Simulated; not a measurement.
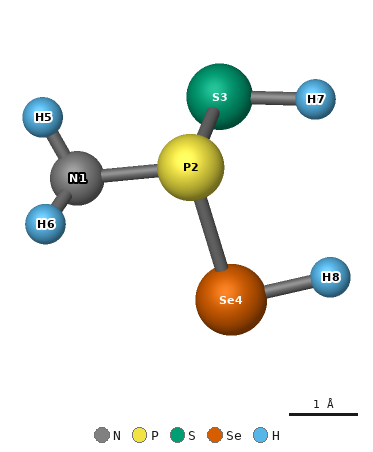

This is the input geometry for a relaxation of PNH4SeS (coarse preliminary run). Style: ball-and-stick. Shown at a tilt.

The start comes from a force field.

Level of theory: RKS PBE-D4/def2-SVP.

The input:
```yaml
crystal:
  periodic: [false, false, false]
  atoms:
    - {symbol: N, position_ang: [-0.669300, 1.314900, -0.510100]}
    - {symbol: P, position_ang: [0.129100, 0.288400, 0.643200]}
    - {symbol: S, position_ang: [1.605700, -0.313600, -0.792300]}
    - {symbol: Se, position_ang: [-1.140300, -1.499000, 0.219500]}
    - {symbol: H, position_ang: [-0.142200, 2.221200, -0.626800]}
    - {symbol: H, position_ang: [-1.617400, 1.657300, -0.073100]}
    - {symbol: H, position_ang: [2.150100, -1.316300, 0.085000]}
    - {symbol: H, position_ang: [-0.223500, -2.410000, 0.998700]}
basis:
  gaussian: {orbitals: def2-SVP}
hamiltonian: {xc: pbe, dispersion: d4}
relax: {f_tol: 0.03, max_steps: 200}
```

Question: Where does the relaxation end?

Answer: Over 8 accepted moves (9 points after the start) the energy falls by 0.676 eV. The largest force component goes from 2.1 to 0.021 eV/Å. The line search rejected the trial step at point 6 of the run, counted from 0. H8 moves most after the best rigid fit: 0.95 Å. Largest moves by element: H 0.95 Å, P 0.36 Å, Se 0.31 Å, S 0.30 Å, N 0.15 Å. Among the contacts that change: P2–Se4 2.233 → 2.324 Å, S3–H7 1.439 → 1.363 Å, N1–H6 1.099 → 1.028 Å, N1–H5 1.055 → 1.028 Å. Among the angles between lasting bonds that change: S3–P2–Se4 92.3° → 107.6°, H5–N1–H6 102.0° → 110.0°, P2–N1–H6 108.5° → 111.2°. Among other motions, groups turn about P2–Se4 by about 40°, P2–S3 by about 35°.

The structure at the end:

```xyz
8

N    -0.6241    1.2155   -0.4093
P     0.2352   -0.0156    0.4907
S     1.7772   -0.2347   -1.0233
Se   -1.3795   -1.6381    0.0911
H    -0.0427    2.0518   -0.5501
H    -1.5027    1.4736    0.0583
H     2.7099   -0.6067   -0.1013
H    -1.0810   -2.3029    1.3880
```

The end point in the same view:

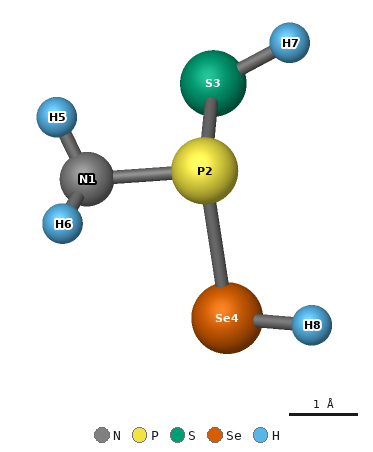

Run time: the run behind this (8 atoms in its input) took 7 s (wall time) on 4 threads (processor not recorded). The program was a development build.
